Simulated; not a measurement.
## Collinear magnetic orders of 1 ML Fe on Au(001), 1 substrate layers

A self-consistent run ends on one state, which hangs on the start. Several orders of 1 ML Fe on Au(001), 1 substrate layers are therefore started and their energies compared.

Main program and level: unnamed code; PBE; plane-wave spin-polarised DFT, collinear, PAW, self-consistent single point; PAW set soft_1.

In doubt: warnings of the run leave room for a lower electronic state (steps 3, 4), so energies may not be the lowest and differences between runs may mislead.

## Step 1: Set-up

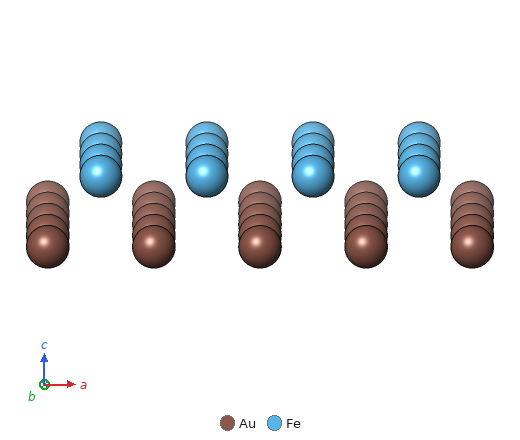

The starting structure, seen nearly edge on (gold brown, iron blue). 4×4×1 cells are drawn. Some periodic images of atoms are drawn too.

The cell holds 2 atoms: 1 Au and 1 Fe. Its edges and angles: a = 2.878 Å, b = 2.878 Å, c = 15.773 Å, α = 90.0°, β = 90.0°, γ = 90.0°. pseudomorphic film on the measured substrate lattice, hard-sphere layer spacings, unrelaxed, 14 A of vacuum. Vacuum lies along c.

## Step 2: Start 1: ferro +

The density is converged from the given moments; the state reached depends on that start.

All moments start parallel, the simplest order.

input.yaml reads:

```yaml
crystal:
  lattice:
    - [2.877925, 0.0, 0.0]
    - [0.0, 2.877925, 0.0]
    - [0.0, 0.0, 15.772899]
  atoms:
    - { symbol: Au, position: [0.0, 0.0, 0.443799] }
    - { symbol: Fe, position: [0.5, 0.5, 0.556201], spin: 2.8 }
magnetization:
  spin_polarized: true
kpoints:
  mp_grid: { grid: [16, 16, 1] }
hamiltonian:
  xc: pbe
  pseudopotentials: { kind: paw, paw: { folder: soft_1 } }
scf:
  occupations: { method: fermi_dirac, width: 0.15 }
checkpoint:
  write: ground.run
  compress: false
  write_wavefunctions: false
  write_every: 100000
output:
  write_density: true
  write_potential: true
  elf: true
  volumetric_format: npy
```

The run is started by

```bash
dft run input.yaml --threads 4 --pin off --max-ram 8192MiB --backend cpu --events-out ev --progress --plain --runs-dir out
```

Numbers of over 12 decimals in the logs are rounded to 6 here.

The program printed:

```text
band count auto-derived: 24 (N_el = 35.0; filled up to band 18; 23 by the electrons, moments and atoms)
Engine: dft, aarch64-unknown-linux-gnu
Pseudopotentials: kind: paw
Pseudopotential: Au, paw, valence charge 19, recommended cutoff 420 eV (normal), soft_1/Au.paw
Pseudopotential: Fe, paw, valence charge 16, recommended cutoff 420 eV (normal), soft_1/Fe.paw
Functional definition: PBE
  parameter kappa = 0.804
  parameter beta = 0.066725
  exchange = pbe_x(kappa = kappa, mu = beta*pi^2/3)
  correlation = pbe_c(beta = beta)
Crystal: 2 atoms, lattice volume = 130.638 Å³
Basis set: ecut = 420 eV, 2537 PW (Γ)
Bands: 24, of which v1, the nominal top of the filled ones, is band 18 counted from 1 (17 counted from 0)
Symmetry: 8 space group operations
Space group: P4mm (ITA 99), of the structure as read, at distance tolerance 5.1e-5 Å
Magnetic group: BNS 99.163 (UNI 823), of the structure as read, at distance tolerance 5.1e-5 Å
k-points: 45 of 256
Non-local potential: Au, projectors of the file, l = 0: 3, l = 1: 2, l = 2: 2, l = 3: 1
Non-local potential: Fe, projectors of the file, l = 0: 3, l = 1: 2, l = 2: 3, l = 3: 1
PAW form: soft (Blöchl's): semilocal exchange-correlation on the pseudo side does not see the compensation charge
PAW one-centre angular grid: Au, 590 points (default); XC on 64 Gauss nodes
PAW one-centre angular grid: Fe, 590 points (default); XC on 64 Gauss nodes
Initial density: superposition of atomic densities (neutral atoms: chi_scale 0, normalization atom)
Starting moments: Σ|m| = 2.8 μB on 1 of 2 sites
Initial wavefunctions: pseudopotential atomic-orbital guess
Functional: x = pbe(κ = 0.804, μ = 0.219515), c = pbe(β = 0.066725)
SCF iter   1: F=—  HF=-17629.761544 eV  |F-HF|=—  |Δ(HF+E_count)|=         —  Δρ=3.19e-2 (↑3.19e-2 ↓2.60e-2)  dr2=5.80e0  dr2_m=4.25e-1  M=3.216 μB ∫|m|=3.277 μB  β_m=0.30  ethr=3.10e-3  ⟨swp⟩=6.8  Hψ=10508  notcnv=0
Mixer restart at iter 1: flushing history
preconditioner: auto → LDOS  [metal: Δε(μ)=0.028 eV  Ē_g=6.995 eV  σ=0.150 eV  W_gap=0.05  n_scr=14 (ndim 8)  ℏωp=14.2 eV  f_vac=0.651  D(μ)=2.85/eV (n_scr^D=8)]
spin=Collinear: LDOS preconditioning applied to the charge; magnetization (m = ρ↑ − ρ↓) channel mixes plain (no charge-response kernel on spin).
SCF iter   2: F=—  HF=-17629.594595 eV  |F-HF|=—  |Δ(HF+E_count)|=   1.67e-1  Δρ=2.19e-2 (↑2.19e-2 ↓1.67e-2)  dr2=1.80e0  dr2_m=2.78e-1  M=3.251 μB ∫|m|=3.328 μB  β_m=0.52  ethr=3.10e-3  ⟨swp⟩=2.3  Hψ=4072  notcnv=0
SCF iter   3: F=—  HF=-17629.812154 eV  |F-HF|=—  |Δ(HF+E_count)|=   2.18e-1  Δρ=5.59e-3 (↑3.58e-3 ↓5.59e-3)  dr2=3.52e-2  dr2_m=1.77e-2  M=3.264 μB ∫|m|=3.383 μB  β_m=0.62  ethr=3.10e-3  ⟨swp⟩=2.5  Hψ=3793  notcnv=0
SCF iter   4: F=—  HF=-17629.850173 eV  |F-HF|=—  |Δ(HF+E_count)|=   3.80e-2  Δρ=1.55e-3 (↑1.19e-3 ↓1.55e-3)  dr2=6.55e-3  dr2_m=3.45e-4  M=3.231 μB ∫|m|=3.366 μB  β_m=0.62  ethr=1.01e-4  ⟨swp⟩=2.1  Hψ=4343  notcnv=0
SCF iter   5: F=—  HF=-17629.855140 eV  |F-HF|=—  |Δ(HF+E_count)|=   4.97e-3  Δρ=7.88e-4 (↑7.88e-4 ↓7.34e-4)  dr2=1.58e-3  dr2_m=1.89e-4  M=3.232 μB ∫|m|=3.371 μB  β_m=0.73  ethr=1.87e-5  ⟨swp⟩=2.1  Hψ=3313  notcnv=0
SCF iter   6: F=—  HF=-17629.856424 eV  |F-HF|=—  |Δ(HF+E_count)|=   1.28e-3  Δρ=3.78e-4 (↑3.06e-4 ↓3.78e-4)  dr2=2.85e-4  dr2_m=4.90e-5  M=3.225 μB ∫|m|=3.368 μB  β_m=0.73  ethr=4.50e-6  ⟨swp⟩=2.0  Hψ=2975  notcnv=0
SCF iter   7: F=—  HF=-17629.856621 eV  |F-HF|=—  |Δ(HF+E_count)|=   1.97e-4  Δρ=9.39e-5 (↑6.31e-5 ↓9.39e-5)  dr2=2.85e-5  dr2_m=2.39e-6  M=3.224 μB ∫|m|=3.368 μB  β_m=0.79  ethr=8.14e-7  ⟨swp⟩=2.1  Hψ=3182  notcnv=0
SCF iter   8: F=—  HF=-17629.856630 eV  |F-HF|=—  |Δ(HF+E_count)|=   9.46e-6  Δρ=5.41e-5 (↑4.99e-5 ↓5.41e-5)  dr2=2.02e-5  dr2_m=3.10e-7  M=3.224 μB ∫|m|=3.368 μB  β_m=0.70  ethr=8.14e-8  ⟨swp⟩=2.9  Hψ=4541  notcnv=0
SCF iter   9: F=—  HF=-17629.856629 eV  |F-HF|=—  |Δ(HF+E_count)|=   1.21e-6  Δρ=1.75e-5 (↑1.27e-5 ↓1.75e-5)  dr2=8.90e-7  dr2_m=9.64e-8  M=3.225 μB ∫|m|=3.368 μB  β_m=0.85  ethr=5.76e-8  ⟨swp⟩=2.7  Hψ=3025  notcnv=0
SCF iter  10: F=—  HF=-17629.856630 eV  |F-HF|=—  |Δ(HF+E_count)|=   5.32e-7  Δρ=4.74e-6 (↑2.08e-6 ↓4.74e-6)  dr2=7.24e-8  dr2_m=5.62e-9  M=3.225 μB ∫|m|=3.368 μB  β_m=0.84  ethr=2.54e-9  ⟨swp⟩=2.1  Hψ=3172  notcnv=0
iter 11 met the thresholds in force, and the SCF goes on: an eigenvalue changes by 0.97 meV, over its tolerance of 0.50 meV (output.eigenvalues, Limitations)
SCF iter  11: F=-17629.856630 eV  HF=-17629.856630 eV  |F-HF|=2.27e-8  |Δ(HF+E_count)|=   1.15e-8  Δρ=2.23e-6 (↑2.23e-6 ↓2.03e-6)  dr2=2.42e-8  dr2_m=5.19e-10  M=3.225 μB ∫|m|=3.368 μB  β_m=0.75  ethr=2.07e-10  ⟨swp⟩=2.9  Hψ=7799  notcnv=0
SCF iter  12: F=-17629.856630 eV  HF=-17629.856630 eV  |F-HF|=1.53e-10  |Δ(HF+E_count)|=  8.37e-10  Δρ=4.17e-7 (↑3.70e-7 ↓4.17e-7)  dr2=8.43e-10  dr2_m=5.93e-11  M=3.225 μB ∫|m|=3.368 μB  ethr=6.92e-11  ⟨swp⟩=1.0  Hψ=5958  notcnv=0
SCF 1 converged in 12 iterations: F = -17629.856630 eV  dr2 = 8.43e-10
  greatest PAW one-centre occupation: 1.002 electrons in one spin orbital (limit 2), on the Fe atom at site 1 (counted from 0), in its partial waves of l = 1
WARN: The output density's exchange-correlation potential varies sharply where the density is thin. Do not read a vacuum level from v_tot or v_xc, or from such a field of the output density. On a cell that repeats whose density bears no net charge and no dipole along the vacuum's axis use v_es (v_loc + v_h of the components); under efield.dipole_correction with no amplitude use v_es + v_field, which holds any externa [...]
SCF converged after 12 iterations
an eigenvalue changed by more than its tolerance at an iteration that met the thresholds in force, so the SCF went on 1 time: the last check found none over its tolerance
Magnetization: 3.2251 μB (19.1126 up, 15.8874 down)
Absolute magnetization: 3.3687 μB (∫|ρ↑−ρ↓|, with the PAW one-centre terms)
Spin contamination: 0.1260 ħ² per cell (⟨S²⟩ above its minimum at these occupations)
Per-site moments (μB) at R_I (Å): [(0.072935, 1.113324), (3.109528, 1.113324)]
Free energy (F): -17629.856630 eV
Harris-Foulkes:  -17629.856630 eV  (|F-HF|=1.53e-10)
Internal energy: -17629.661152 eV  (E = F + TS)
E sigma→0 (E₀):  -17629.758891 eV
Entropy (-TS):   -0.195478 eV (-97.739 meV/atom)
Fermi energy:    0.903604 eV
--- Per-component energies (eV) ---
  E_band       = -1078.253383
  E_kinetic    = 900.513576
  E_local      = -26191.668740  (includes V_loc(G=0)·N_el)
  E_nonlocal   = 393.474440
  E_hartree    = 12471.688838
  E_xc         = -321.291158
  E_vxc        = -397.158646  (∫ρ·V_xc dr)
  E_paw        = -11116.835086  (= ΣΔE_a)
  E_vpaw       = -726.794461  (= ΣTr[D̂ρ^β])
  E_aug_tail   = 0.000582  (compensation charges beyond the density's cutoff)
  E_ewald      = 6234.456396
  E_smearing   = -0.195478  (= −TS)
  E_closure    = 0.000000  (closes the sum)
  Σ components = -17629.856630   (vs F -17629.856630, Δ=0.00e0)
--- Band table (eV; the first three rows and the last of 90) ---
  k-point 0 ↑: bands = [... 14 lower, -1.8700, -1.8455, -1.0883, -1.0883, -0.9777, -0.9510, 2.2812, 5.2538, ... 2 higher]
  k-point 1 ↑: bands = [... 14 lower, -1.9307, -1.8404, -1.1536, -1.0658, -0.9960, -0.8551, 2.4160, 5.3261, ... 2 higher]
  k-point 2 ↑: bands = [... 14 lower, -2.0411, -1.8224, -1.3082, -1.0505, -1.0117, -0.5958, 2.7810, 5.5414, ... 2 higher]
  k-point 44 ↓: bands = [... 14 lower, 0.8218, 0.8218, 1.8397, 2.2594, 4.0329, 4.0329, 6.5966, 8.8767, ... 2 higher]
```

Run time: 13 s. Hardware: 4 threads of Arm Neoverse V1, shared host; peak memory 0.6 GiB.

The column dr2 measures how far the density is from self-consistency, as an energy; F and HF (Harris–Foulkes) agree once it is small.

Site moment by atom:

```tsv
atom	site moment (μB)
Au1	0.07
Fe2	3.11
```

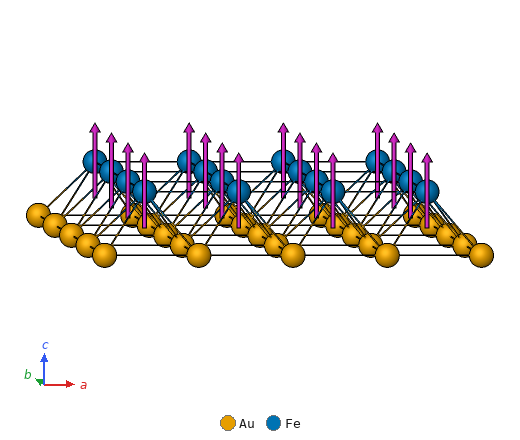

Site moment as arrows, the longest 3.11 μB. Up and down stand for the sign. Arrows give size and sign along the axis of quantisation, drawn up and down the page. 4×4×1 cells are drawn. Some periodic images of atoms are drawn too.

The run ends ferromagnetic, with moments up to 3.11 μB.

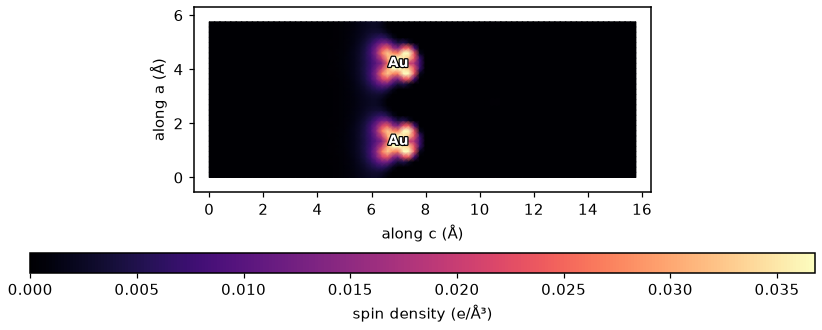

Spin density in the ca plane at fractional y = 0.000, with atoms of Au within 0.2 Å of it. The map starts off the cell's origin, so that atoms lie inside it.

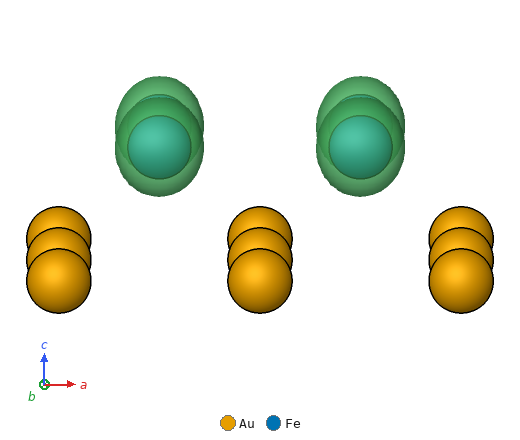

Surface of spin density = 0.55 e/Å³, which holds about 70 % of the integral of its size. 2×2×1 cells are drawn.

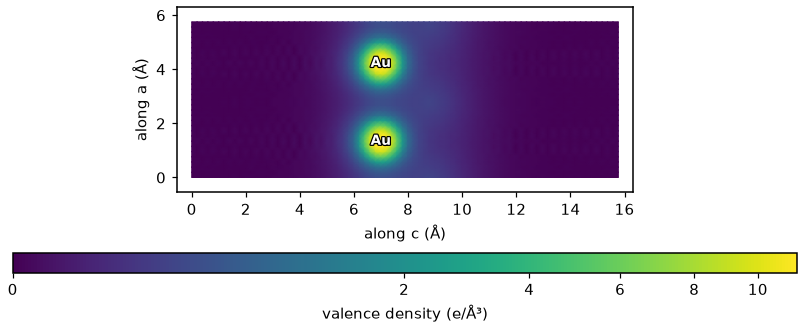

Valence density in the ca plane at fractional y = 0.000, with atoms of Au within 0.2 Å of it. It is the smooth field of the valence electrons, not physical close to the nuclei. The map starts off the cell's origin, so that atoms lie inside it. The colour scale is stretched toward low values.

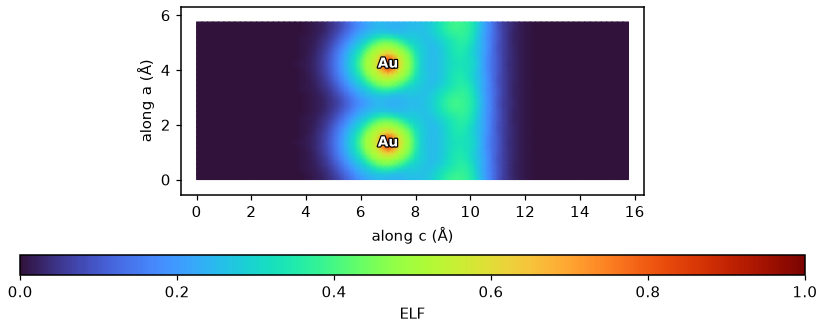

ELF in the ca plane at fractional y = 0.000, with atoms of Au within 0.2 Å of it. It is the smooth field of the valence electrons, not physical close to the nuclei. The map starts off the cell's origin, so that atoms lie inside it.

## Step 3: Order 2, typed as antiferro q=(1/2,1/2,0) +−

Wavevectors q are in fractions of the reciprocal vectors of the first cell as typed.

Now an order with opposed moments, at the same cutoff and smearing.

This order needs a doubled cell of 4 atoms.

input.yaml, the sections that differ from step 2:

```yaml
crystal:
  lattice:
    - [5.75585, 0.0, 0.0]
    - [2.877925, 2.877925, 0.0]
    - [0.0, 0.0, 15.772899]
  atoms:
    - { symbol: Au, position: [0.0, 0.0, 0.443799] }
    - { symbol: Au, position: [0.5, 0.0, 0.443799] }
    - { symbol: Fe, position: [0.0, 0.5, 0.556201], spin: 2.8 }
    - { symbol: Fe, position: [0.5, 0.5, 0.556201], spin: -2.8 }
kpoints:
  mp_grid: { grid: [8, 16, 1] }
# magnetization, hamiltonian, scf, checkpoint: as in step 2
# output: removed
```

The program printed:

```text
[...]
Crystal: 4 atoms, lattice volume = 261.277 Å³
Basis set: ecut = 420 eV, 5093 PW (Γ)
Bands: 48, of which v1, the nominal top of the filled ones, is band 35 counted from 1 (34 counted from 0)
[... 1 set-up line as in the run before ...]
[...]
k-points: 25 of 128
[...]
Starting moments: Σ|m| = 5.6 μB on 2 of 4 sites
Starting magnetic order: antiferromagnet; a translation exchanges its spin sublattices: spin-degenerate at every k-point
[...]
SCF iter   1: F=—  HF=-35259.268995 eV  |F-HF|=—  |Δ(HF+E_count)|=         —  Δρ=2.70e-2 (↑2.70e-2 ↓2.70e-2)  dr2=1.09e1  dr2_m=6.10e-1  M=0.000 μB ∫|m|=6.485 μB  β_m=0.30  ethr=3.10e-3  ⟨swp⟩=8.2  Hψ=5453  notcnv=0  defer=21
[...]
SCF iter  13: F=-35259.415786 eV  HF=-35259.415786 eV  |F-HF|=2.41e-8  |Δ(HF+E_count)|=   3.76e-8  Δρ=1.53e-6 (↑1.53e-6 ↓1.53e-6)  dr2=2.59e-8  dr2_m=4.10e-10  M=0.000 μB ∫|m|=6.827 μB  ethr=1.09e-10  ⟨swp⟩=1.2  Hψ=3248  notcnv=0
SCF 1 converged in 13 iterations: F = -35259.415786 eV  dr2 = 2.59e-8
[...]
WARN: an SCF from ferromagnetic starting moments (0.00, 0.00, -3.09, -3.09 Bohr magnetons, atom by atom) was not made, by what the run has read of turns of its moments that order reads lower: the deck asks for what bars it, or types moments that do (magnetization.spin_polarized, in the input reference, names some of the keys), or the run goes by scf.lower_state_search: light, the default, which as a rule tries one only behind a close that has lost an order of both signs, or on which an open d or half-filled 4f shell of a PAW file has lost a moment that was set nearer to Hund's than to what is left; [rest of the remark cut]
SCF converged after 13 iterations
Magnetization: 0.0000 μB (35.0000 up, 35.0000 down)
Absolute magnetization: 6.8357 μB (∫|ρ↑−ρ↓|, with the PAW one-centre terms)
[...]
Per-site moments (μB) at R_I (Å): [(2.4252573680545905e-16, 1.113324), (-2.738808186351145e-16, 1.113324), (3.127222, 1.113324), (-3.127222, 1.113324)]
Free energy (F): -35259.415786 eV
[...]
Internal energy: -35258.884555 eV  (E = F + TS)
E sigma→0 (E₀):  -35259.150170 eV
Entropy (-TS):   -0.531232 eV (-132.808 meV/atom)
Fermi energy:    0.885565 eV
[...]
```

It took 13 s on 4 threads; peak memory 0.8 GiB.

Site moment by atom:

```tsv
atom	site moment (μB)
Au1	0.00
Au2	0.00
Fe3	3.13
Fe4	-3.13
```

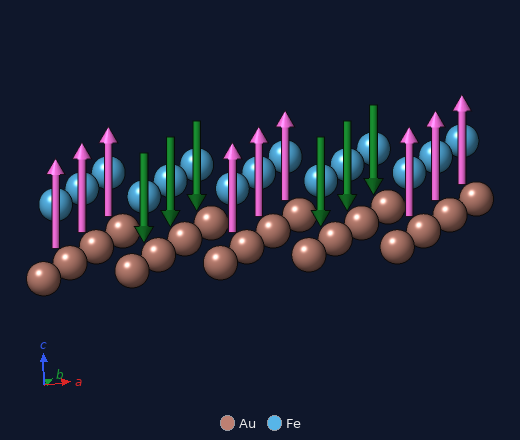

Site moment as arrows, the longest 3.13 μB. Up and down stand for the sign. Arrows give size and sign along the axis of quantisation, drawn up and down the page. The two directions have two colours. 2×3×1 cells are drawn. Some periodic images of atoms are drawn too.

The run ends antiferromagnetic, with moments up to 3.13 μB, 74.4 meV an atom above the first run in free energy.

## Step 4: Order 3, typed as antiferro q=(0,1/2,0) +−

The density is converged from the given moments; the state reached depends on that start.

This order needs a doubled cell of 4 atoms.

This run holds the same structure in another cell (a 5.756 → 2.878 Å, b 4.070 → 5.756 Å, γ 45.0 → 90.0°).

input.yaml, the sections that differ from step 3:

```yaml
crystal:
  lattice:
    - [2.877925, 0.0, 0.0]
    - [0.0, 5.75585, 0.0]
    - [0.0, 0.0, 15.772899]
  atoms:
    - { symbol: Au, position: [0.0, 0.0, 0.443799] }
    - { symbol: Au, position: [0.0, 0.5, 0.443799] }
    - { symbol: Fe, position: [0.5, 0.25, 0.556201], spin: 2.8 }
    - { symbol: Fe, position: [0.5, 0.75, 0.556201], spin: -2.8 }
kpoints:
  mp_grid: { grid: [16, 8, 1] }
# magnetization, hamiltonian, scf, checkpoint: as in step 3
```

The program printed:

```text
[...]
Crystal: 4 atoms, lattice volume = 261.277 Å³
Basis set: ecut = 420 eV, 5115 PW (Γ)
Bands: 48, of which v1, the nominal top of the filled ones, is band 35 counted from 1 (34 counted from 0)
Symmetry: 4 space group operations
[...]
k-points: 45 of 128
[...]
Starting moments: Σ|m| = 5.6 μB on 2 of 4 sites
[...]
Absolute magnetization: 6.8082 μB (∫|ρ↑−ρ↓|, with the PAW one-centre terms)
[...]
Per-site moments (μB) at R_I (Å): [(-2.050368980282142e-16, 1.113324), (1.7840111320374528e-16, 1.113324), (3.116808, 1.113324), (-3.116808, 1.113324)]
Free energy (F): -35259.483267 eV
[...]
Internal energy: -35258.983315 eV  (E = F + TS)
E sigma→0 (E₀):  -35259.233291 eV
Entropy (-TS):   -0.499953 eV (-124.988 meV/atom)
Fermi energy:    0.936076 eV
[...]
[key lines of the parts left out:]
SCF converged after 14 iterations
Magnetization: 0.0000 μB (35.0000 up, 35.0000 down)
```

Wall time 22 s (4 threads); peak memory 0.98 GiB; 86 s of CPU time.

Site moment by atom:

```tsv
atom	site moment (μB)
Au1	0.00
Au2	0.00
Fe3	3.12
Fe4	-3.12
```

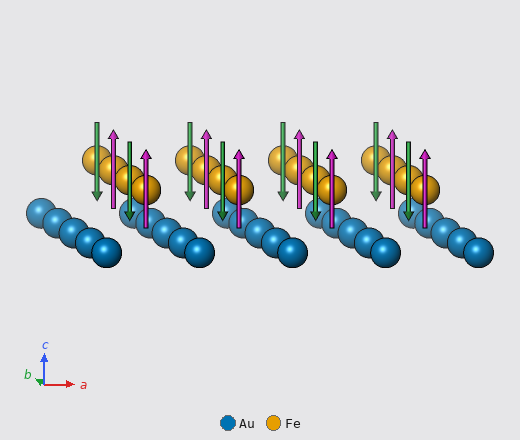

Site moment as arrows, the longest 3.12 μB. Up and down stand for the sign. Arrows give size and sign along the axis of quantisation, drawn up and down the page. The two directions have two colours. 4×2×1 cells are drawn. Some periodic images of atoms are drawn too.

The run ends antiferromagnetic, with moments up to 3.12 μB, 57.5 meV an atom above the first run in free energy.

## Step 5: Ranking

Lowest of the starts tried; no proof of the ground state. Ranking, by row:

```tsv
typed order	final state	order kept	energy over the lowest (meV an atom)	energy (meV a magnetic atom)	largest moment (μB)	net moment (μB a cell)	atoms
ferro +	ferromagnetic	yes	0	0	3.11	3.225	2
antiferro q=(0,1/2,0) +-	antiferromagnetic	yes	57.5	115	3.117	0	4
antiferro q=(1/2,1/2,0) +-	antiferromagnetic	yes	74.37	148.7	3.127	0	4
```

## Step 6: Check by the couplings

Couplings from a run on the lowest state (constrained moments), the nearest shells, then any above a tenth of the largest J:

```tsv
pair	distance (Å)	mean J (meV)	range within the shell (meV)
Fe–Fe	2.88	15.9	0
Fe–Fe	4.07	4.22	0
```

With E = −Σ J e·e over ordered pairs, summed pair by pair out to 5.76 Å, the orders cost (meV a magnetic atom):

```tsv
typed order	self-consistent	from the couplings
ferro +	0.0	0.0
antiferro q=(0,1/2,0) +-	115.0	97.6
antiferro q=(1/2,1/2,0) +-	148.7	127.6
```

## Step 7: Outcome

| Item | Value |
| --- | --- |
| lowest state found | ferromagnetic (typed ferro +) |
| largest site moment in that state | 3.11 μB |
| net moment a cell in that state | 3.23 μB |
| next state | antiferromagnetic, 115 meV a magnetic atom higher |

What this shows: Of the runs that finished, the ferromagnetic state from the start «ferro +» lies lowest, with moments up to 3.11 μB, 115 meV a magnetic atom below the next, an antiferromagnetic state. The moments on Fe change by no more than 1 % between the orders, so they keep their size. The couplings rank the orders as the self-consistent runs do; the largest miss is 21.1 meV, on an order at 149 meV. These are free energies at a smearing of 0.15 eV; extrapolated to zero width the step to the next state is 142 meV a magnetic atom.

To bear in mind: Only free energies at a smearing of 0.15 eV are compared; with states at the Fermi level the differences shift at zero width. Only 3 distinct collinear end states were compared; further patterns, canted and longer-period orders are not in the ranking.

[Logs and program files are shortened in this print: banners, set-up blocks, solver, clock and traceback lines can be left out without a mark of their own.]

[Logs are printed without paths, hosts, clocks, repeated set-up lines and the standing remarks that a program may print on its own settings, such as how far it seeks lower states.]

[Hosts, paths, dates, database ids (printed as entryN), source tags and the programs' standing remarks are cut or masked in the printed files.]

[Where a cell is said to come from a database of computed structures, the database is the Materials Project.]
